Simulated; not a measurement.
**Alloy of LiCl and LiBr (24 of 32 Cl sites exchanged), 64 atoms**

Aim: relax the alloy cell and compare the gap by PBEsol and r²SCAN.

Method: density functional theory, PAW datasets, plane waves.

### Step 1. The system as built

64 atoms (24 Br, 8 Cl, 32 Li); a = 10.650 Å, b = 10.650 Å, c = 10.650 Å, α = 90.00°, β = 90.00°, γ = 90.00°. All atoms were shaken off their sites by about 0.02 Å along each axis.

Plan of the steps: (2) PBEsol cell relaxation at the single k point (¼, ¼, ¼), on 1 × NVIDIA GB200 with 8 threads of Arm Neoverse-V2; (3) r²SCAN single point at the single k point (¼, ¼, ¼), on 1 × NVIDIA GB200 with 8 threads of Arm Neoverse-V2.

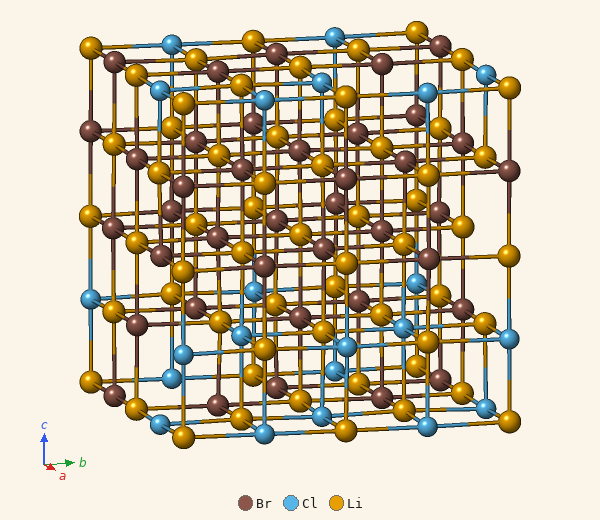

The starting cell, seen slightly off an axis (bromine brown, chlorine blue, lithium amber). Atoms on faces are repeated.

### Step 2. Relaxing cell and atoms with PBEsol

in.yaml reads:

```yaml
crystal:
  lattice:
    - [10.650148, 0.000000, 0.000000]
    - [0.000000, 10.650148, 0.000000]
    - [0.000000, 0.000000, 10.650148]
  atoms:
    - { symbol: Br, position: [0.250020, 0.002412, 0.999817] }
    - { symbol: Br, position: [0.250835, 0.997452, 0.502558] }
    - { symbol: Br, position: [0.249084, 0.499873, 0.000464] }
    - { symbol: Br, position: [0.250268, 0.500164, 0.501120] }
    - { symbol: Br, position: [0.749642, 0.003793, 0.502192] }
    - { symbol: Br, position: [0.748855, 0.502608, 0.499218] }
    - { symbol: Br, position: [0.998714, 0.249066, 0.500503] }
    - { symbol: Br, position: [0.001350, 0.753210, 0.499555] }
    - { symbol: Br, position: [0.499398, 0.248509, 0.001239] }
    - { symbol: Br, position: [0.498375, 0.247567, 0.503734] }
    - { symbol: Br, position: [0.501830, 0.751768, 0.000369] }
    - { symbol: Br, position: [0.500091, 0.751917, 0.499943] }
    - { symbol: Br, position: [0.000545, 0.999979, 0.751597] }
    - { symbol: Br, position: [0.998990, 0.499610, 0.750735] }
    - { symbol: Br, position: [0.499086, 0.000817, 0.253244] }
    - { symbol: Br, position: [0.501809, 0.999371, 0.751324] }
    - { symbol: Br, position: [0.496868, 0.501720, 0.251766] }
    - { symbol: Br, position: [0.499220, 0.498677, 0.752704] }
    - { symbol: Br, position: [0.247327, 0.251307, 0.249960] }
    - { symbol: Br, position: [0.251060, 0.251224, 0.748989] }
    - { symbol: Br, position: [0.250124, 0.751446, 0.248399] }
    - { symbol: Br, position: [0.249693, 0.747442, 0.750426] }
    - { symbol: Br, position: [0.751944, 0.251949, 0.749520] }
    - { symbol: Br, position: [0.750419, 0.752384, 0.749630] }
    - { symbol: Cl, position: [0.749690, 0.000013, 0.997333] }
    - { symbol: Cl, position: [0.746944, 0.497212, 0.997170] }
    - { symbol: Cl, position: [0.999100, 0.249419, 0.998376] }
    - { symbol: Cl, position: [0.002167, 0.748479, 0.997365] }
    - { symbol: Cl, position: [0.000744, 0.999828, 0.247978] }
    - { symbol: Cl, position: [0.997397, 0.503382, 0.246743] }
    - { symbol: Cl, position: [0.750698, 0.249323, 0.251650] }
    - { symbol: Cl, position: [0.748934, 0.746904, 0.250109] }
    - { symbol: Li, position: [0.000621, 0.000911, 0.000220] }
    - { symbol: Li, position: [0.001076, 0.998791, 0.497051] }
    - { symbol: Li, position: [0.000898, 0.498467, 0.997261] }
    - { symbol: Li, position: [0.997653, 0.501331, 0.497852] }
    - { symbol: Li, position: [0.499685, 0.998135, 0.002186] }
    - { symbol: Li, position: [0.497570, 0.000623, 0.500041] }
    - { symbol: Li, position: [0.494098, 0.502909, 0.001408] }
    - { symbol: Li, position: [0.501721, 0.501720, 0.501721] }
    - { symbol: Li, position: [0.247327, 0.253176, 0.994610] }
    - { symbol: Li, position: [0.248517, 0.252423, 0.501651] }
    - { symbol: Li, position: [0.249423, 0.750474, 0.000255] }
    - { symbol: Li, position: [0.249294, 0.750023, 0.502528] }
    - { symbol: Li, position: [0.751381, 0.249065, 0.002291] }
    - { symbol: Li, position: [0.751367, 0.252787, 0.500996] }
    - { symbol: Li, position: [0.750701, 0.748567, 0.004179] }
    - { symbol: Li, position: [0.750776, 0.748353, 0.502106] }
    - { symbol: Li, position: [0.252475, 0.999253, 0.252795] }
    - { symbol: Li, position: [0.249855, 0.001068, 0.753913] }
    - { symbol: Li, position: [0.250947, 0.494761, 0.250604] }
    - { symbol: Li, position: [0.250733, 0.501716, 0.752386] }
    - { symbol: Li, position: [0.751810, 0.995829, 0.252797] }
    - { symbol: Li, position: [0.748980, 0.997118, 0.751211] }
    - { symbol: Li, position: [0.750695, 0.501309, 0.251120] }
    - { symbol: Li, position: [0.747705, 0.498592, 0.749848] }
    - { symbol: Li, position: [0.000427, 0.249849, 0.252833] }
    - { symbol: Li, position: [0.000837, 0.249256, 0.750046] }
    - { symbol: Li, position: [0.998261, 0.750671, 0.250233] }
    - { symbol: Li, position: [0.999527, 0.751833, 0.750288] }
    - { symbol: Li, position: [0.498466, 0.256096, 0.250796] }
    - { symbol: Li, position: [0.500369, 0.251507, 0.749966] }
    - { symbol: Li, position: [0.500725, 0.749985, 0.249267] }
    - { symbol: Li, position: [0.500629, 0.750926, 0.749221] }
  symmetry: { detect: false }
kpoints:
  mp_grid: { grid: [1, 1, 1], shift: [0.25, 0.25, 0.25] }
hamiltonian:
  xc: pbesol
scf:
  occupations: { method: fermi_dirac, width: 0.01 }
relax:
  f_tol: 0.03
  max_steps: 80
  escape_saddle: false
  adjacent_minimum: "off"
  cell: { fix: [shape] }
output:
  forces: true
  eigenvalues: true
  populations: true
```

The run is started by

```
> dft run in.yaml --threads 8 --pin off --max-ram 118750MiB --runs-dir r --events-out ev --progress --plain --backend cuda --devices 0, --max-vram 170GiB
```

The log of this run was not kept. Its report gave:

```csv
item,value
plane waves,23703
k points,1
bands,224
electrons,320
SCF iterations of the last step,5
free energy (eV),-80761.5263
E at zero smearing (eV),-80761.5263
Fermi energy (eV),5.224
largest force (eV/Å),0.021 on atom 25
pressure (GPa),-0.01
```

It took 5.8 s on 1 × NVIDIA GB200 with 8 threads of Arm Neoverse-V2, shared host; peak host memory 1.8 GiB.

Recorded steps of the relaxation (solves on a freshly chosen basis count as rows, and their energies jump a little):

```csv
accepted step,energy change (eV),largest force component (eV/Å),SCF cycles,pressure (GPa)
1,0.000,0.243,7,0.20
2,-0.294,0.165,6,-0.07
3,-0.394,0.016,5,-0.01
4,-0.394,0.016,5,-0.01
```

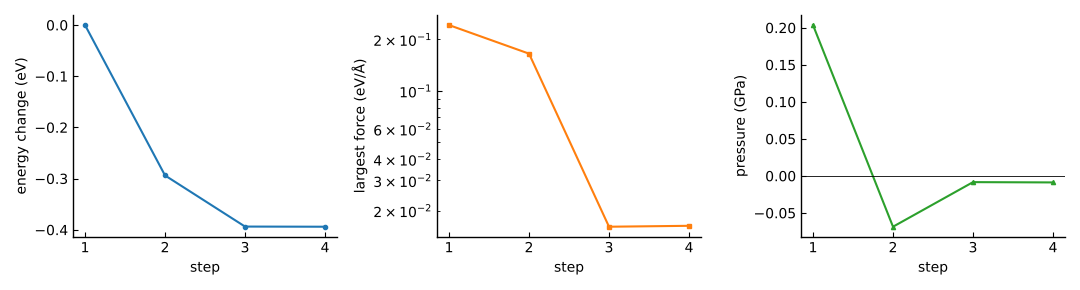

Energy, largest force component and pressure along the relaxation.

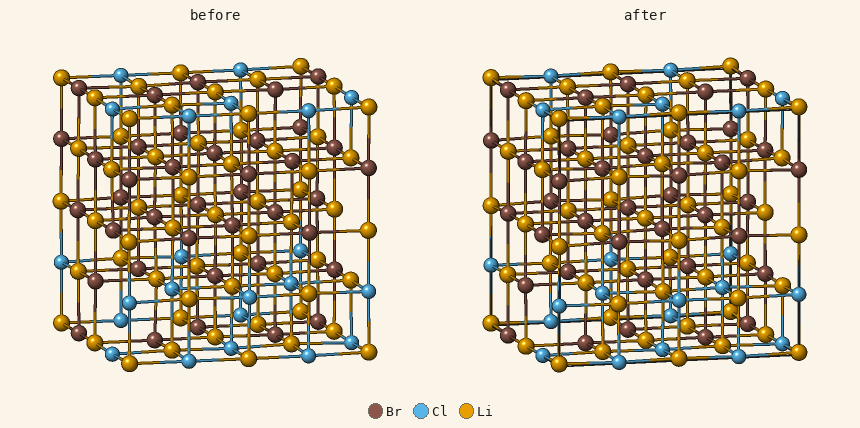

The cell before and after the relaxation.

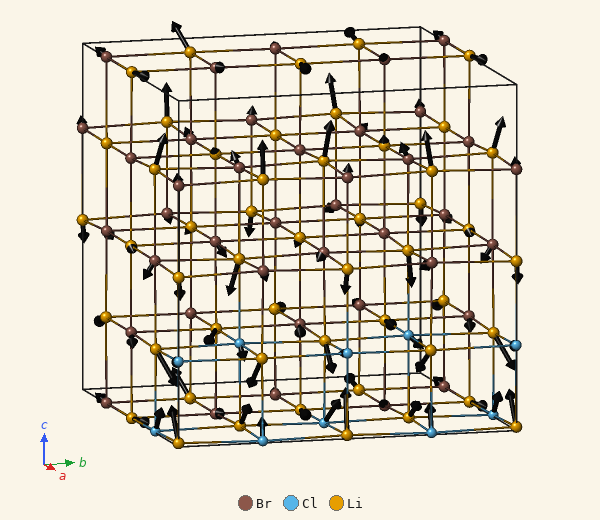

The relaxed cell; black arrows show the larger shifts of the atoms, drawn 10 times longer.

|  | before | after | change |
| --- | --- | --- | --- |
| a (Å) | 10.650 | 10.668 | +0.17 % |
| b (Å) | 10.650 | 10.668 | +0.17 % |
| c (Å) | 10.650 | 10.668 | +0.17 % |
| volume (Å³/atom) | 18.875 | 18.971 | +0.51 % |

Bond lengths by pair after relaxation (within a distance cut, which drops stretched bonds):

```csv
pair,count,mean (Å),spread (Å),least,most
Br–Li,144,2.690,0.051,2.632,2.835
Cl–Li,48,2.600,0.056,2.526,2.691
```

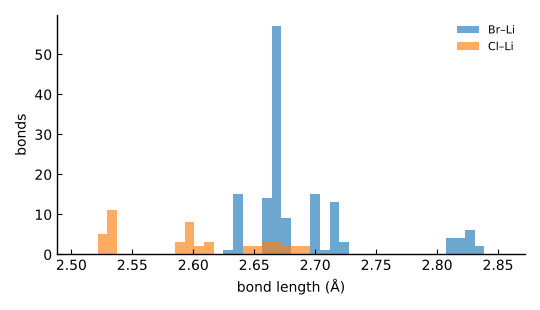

Spread of the bond lengths.

At the single k point (¼, ¼, ¼) the filled levels end at 2.379 eV and the empty ones begin at 8.068 eV, a spacing of 5.69 eV.

### Step 3. r²SCAN on the final geometry

in.yaml reads:

```yaml
crystal:
  lattice:
    - [10.668146, 0.000000, 0.000000]
    - [0.000000, 10.668146, 0.000000]
    - [0.000000, 0.000000, 10.668146]
  atoms:
    - { symbol: Br, position: [0.245788, 0.000313, 0.001718] }
    - { symbol: Br, position: [0.248225, 0.000333, 0.498931] }
    - { symbol: Br, position: [0.246144, 0.500314, 0.001701] }
    - { symbol: Br, position: [0.248381, 0.500430, 0.498985] }
    - { symbol: Br, position: [0.751071, 0.999978, 0.496491] }
    - { symbol: Br, position: [0.751219, 0.500001, 0.496507] }
    - { symbol: Br, position: [0.998523, 0.250320, 0.496657] }
    - { symbol: Br, position: [0.998204, 0.750313, 0.496719] }
    - { symbol: Br, position: [0.503690, 0.250305, 0.001533] }
    - { symbol: Br, position: [0.501194, 0.250319, 0.498825] }
    - { symbol: Br, position: [0.503740, 0.750466, 0.001697] }
    - { symbol: Br, position: [0.500983, 0.750279, 0.498971] }
    - { symbol: Br, position: [0.998198, 0.000259, 0.754562] }
    - { symbol: Br, position: [0.998529, 0.500190, 0.754513] }
    - { symbol: Br, position: [0.503723, 0.000168, 0.248711] }
    - { symbol: Br, position: [0.501008, 0.000438, 0.751497] }
    - { symbol: Br, position: [0.503917, 0.499962, 0.248730] }
    - { symbol: Br, position: [0.501260, 0.500365, 0.751638] }
    - { symbol: Br, position: [0.245798, 0.250318, 0.248949] }
    - { symbol: Br, position: [0.248241, 0.250306, 0.751834] }
    - { symbol: Br, position: [0.246088, 0.750401, 0.248976] }
    - { symbol: Br, position: [0.248243, 0.750374, 0.752041] }
    - { symbol: Br, position: [0.750916, 0.250052, 0.754136] }
    - { symbol: Br, position: [0.750975, 0.750119, 0.754488] }
    - { symbol: Cl, position: [0.753918, 0.000827, 0.004567] }
    - { symbol: Cl, position: [0.754089, 0.500094, 0.004802] }
    - { symbol: Cl, position: [0.995589, 0.250271, 0.004650] }
    - { symbol: Cl, position: [0.995384, 0.749902, 0.004619] }
    - { symbol: Cl, position: [0.995481, 0.000588, 0.246157] }
    - { symbol: Cl, position: [0.996056, 0.500894, 0.246193] }
    - { symbol: Cl, position: [0.754101, 0.250034, 0.246355] }
    - { symbol: Cl, position: [0.753860, 0.750209, 0.246338] }
    - { symbol: Li, position: [0.991117, 0.001614, 0.009314] }
    - { symbol: Li, position: [0.997960, 0.000293, 0.489204] }
    - { symbol: Li, position: [0.991362, 0.500811, 0.009073] }
    - { symbol: Li, position: [0.998079, 0.500424, 0.489885] }
    - { symbol: Li, position: [0.510178, 0.000366, 0.001772] }
    - { symbol: Li, position: [0.501324, 0.000564, 0.498047] }
    - { symbol: Li, position: [0.509548, 0.500401, 0.001864] }
    - { symbol: Li, position: [0.501688, 0.500372, 0.498244] }
    - { symbol: Li, position: [0.239055, 0.250241, 0.002041] }
    - { symbol: Li, position: [0.248140, 0.250684, 0.498876] }
    - { symbol: Li, position: [0.238027, 0.750148, 0.002405] }
    - { symbol: Li, position: [0.247503, 0.750448, 0.498950] }
    - { symbol: Li, position: [0.758257, 0.250059, 0.009369] }
    - { symbol: Li, position: [0.751759, 0.249585, 0.489886] }
    - { symbol: Li, position: [0.757900, 0.749830, 0.009625] }
    - { symbol: Li, position: [0.751369, 0.749439, 0.490799] }
    - { symbol: Li, position: [0.240204, 0.000386, 0.248722] }
    - { symbol: Li, position: [0.247720, 0.000517, 0.752204] }
    - { symbol: Li, position: [0.240774, 0.500096, 0.248742] }
    - { symbol: Li, position: [0.248284, 0.500584, 0.751993] }
    - { symbol: Li, position: [0.758519, 0.000587, 0.242117] }
    - { symbol: Li, position: [0.751167, 0.999740, 0.761650] }
    - { symbol: Li, position: [0.759070, 0.501475, 0.242376] }
    - { symbol: Li, position: [0.751692, 0.499776, 0.761919] }
    - { symbol: Li, position: [0.991218, 0.248757, 0.242299] }
    - { symbol: Li, position: [0.997670, 0.250116, 0.760658] }
    - { symbol: Li, position: [0.991467, 0.748451, 0.242300] }
    - { symbol: Li, position: [0.997917, 0.750359, 0.761565] }
    - { symbol: Li, position: [0.510707, 0.250108, 0.248345] }
    - { symbol: Li, position: [0.501368, 0.250600, 0.751724] }
    - { symbol: Li, position: [0.510651, 0.749791, 0.248757] }
    - { symbol: Li, position: [0.501537, 0.750585, 0.752193] }
  symmetry: { detect: false }
kpoints:
  mp_grid: { grid: [1, 1, 1], shift: [0.25, 0.25, 0.25] }
hamiltonian:
  xc: r2scan
scf:
  occupations: { method: fermi_dirac, width: 0.01 }
output:
  forces: true
  eigenvalues: true
  populations: true
  eigenstates: { kpoints: [[0.25, 0.25, 0.25]], e_range: [-6.0, 6.0], localisation: true }
```

The run is started by

```
> dft run in.yaml --threads 8 --pin off --max-ram 118750MiB --runs-dir r --events-out ev --progress --plain --backend cuda --devices 0, --max-vram 170GiB
```

Only the run's report was kept, not its log:

```csv
item,value
plane waves,31031
k points,1
bands,224
electrons,320
SCF iterations,6
free energy (eV),-82376.8812
E at zero smearing (eV),-82376.8812
Fermi energy (eV),5.468
largest force (eV/Å),0.031 on atom 25
```

Run time: 3.7 s. Hardware: 1 × NVIDIA GB200 with 8 threads of Arm Neoverse-V2, shared host; peak host memory 3.3 GiB.

Spacing of the frontier levels at the single k point (¼, ¼, ¼): 6.75 eV (2.095 to 8.843 eV).

Frontier states and how far they spread:

```csv
level (eV),spin,filling,atoms sharing it,main element,its share,largest atom
-0.22,both,2.00,26.9,Br,0.84,–
-0.21,both,2.00,16.4,Br,0.87,–
-0.12,both,2.00,24.6,Br,0.89,–
-0.07,both,2.00,22.8,Br,0.87,–
-0.07,both,2.00,23.0,Br,0.86,–
0.00,both,2.00,20.5,Br,0.86,–
6.75,both,0.00,63.0,Li,0.55,–
6.77,both,0.00,63.5,Li,0.53,–
```

Forces by r²SCAN reach 0.03 eV/Å at most on these atoms (on Cl25).

### Step 4. Summary of results

| level | time | top filled to lowest empty (eV) |
| --- | --- | --- |
| PBEsol, relaxation | 5.8 s (GPU) | 5.69 |
| r²SCAN | 3.7 s (GPU) | 6.75 |

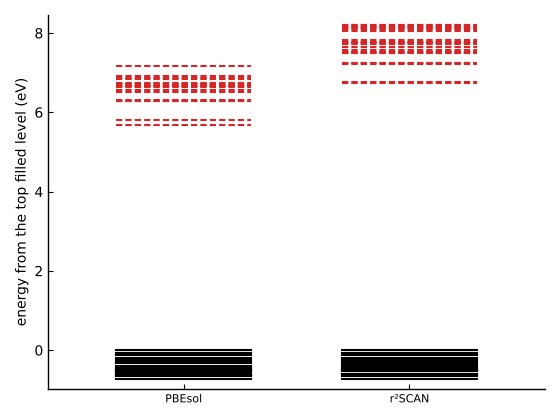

Levels near the gap by PBEsol, r²SCAN: filled black, empty red and dashed.

```
     quantity                                                                         value
   relaxation                                              4 recorded steps, 0.39 eV gained
largest shift                                                                 0.17 Å (Li39)
 relaxed cell  a = 10.668 Å, b = 10.668 Å, c = 10.668 Å, α = 90.00°, β = 90.00°, γ = 90.00°
   mean bonds                                                    Br–Li 2.690, Cl–Li 2.600 Å
```

**Reading.** The relaxation lowers the energy by 0.39 eV; the largest shift is 0.17 Å (Li39), while the volume changes by +0.5 %. The mean lengths of the listed bonds run from Cl–Li 2.60 Å to Br–Li 2.69 Å. Spin–orbit coupling is left out, which matters for the band edges of the heavier elements here. With one k point the spacing samples only the states that fold onto it, so it can exceed the gap over the zone.
